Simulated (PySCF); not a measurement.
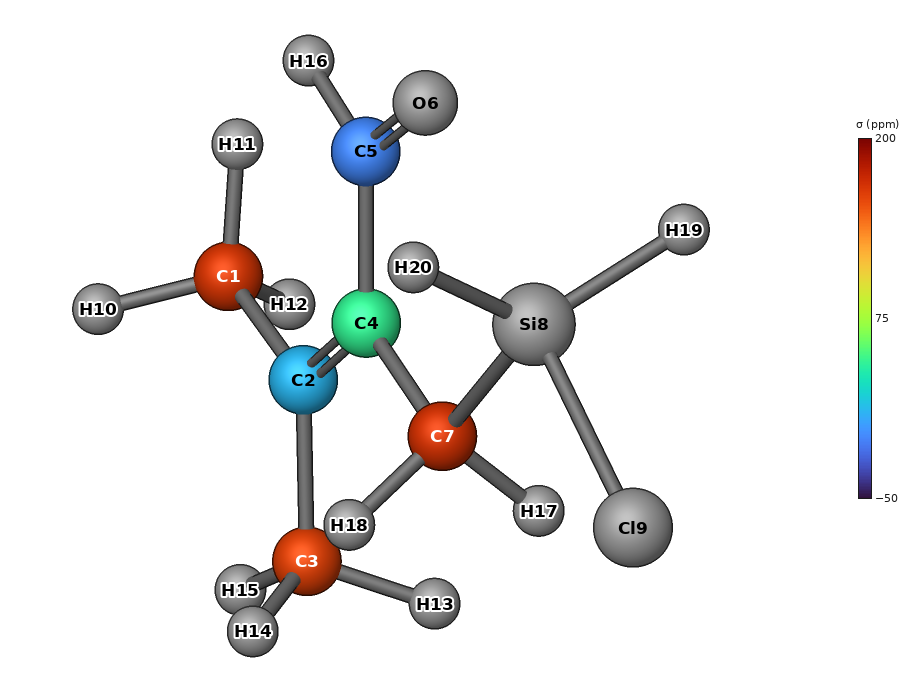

Atoms are coloured by their isotropic NMR shieldings (C only, the others grey). The computed structure is the end point of a GFN2-xTB optimisation. No frequency run is at hand to confirm it as a minimum. Properties computed with GIAO PBE0/pcSseg-1 NMR shielding, non-relativistic, gas phase (PySCF 2.14.0).

Give the isotropic NMR shieldings of the C atoms atom by atom.

| atom | σ (ppm) |
| --- | --- |
| C1 | 164.3 |
| C2 | 11.1 |
| C3 | 159.0 |
| C4 | 45.2 |
| C5 | −6.2 |
| C7 | 166.7 |

The geometry is semi-empirical. Around Si such bond lengths and angles can be off by a tenth of an ångström or more and by several degrees, and values that hang on the shape move with them.

The PBE0/pcSseg-1 NMR shielding run behind this (20 atoms in its input) took 1.7 min of wall time on one thread of Intel Xeon at 2.7 GHz, with a peak memory of 1 GiB. The host was shared with other jobs.
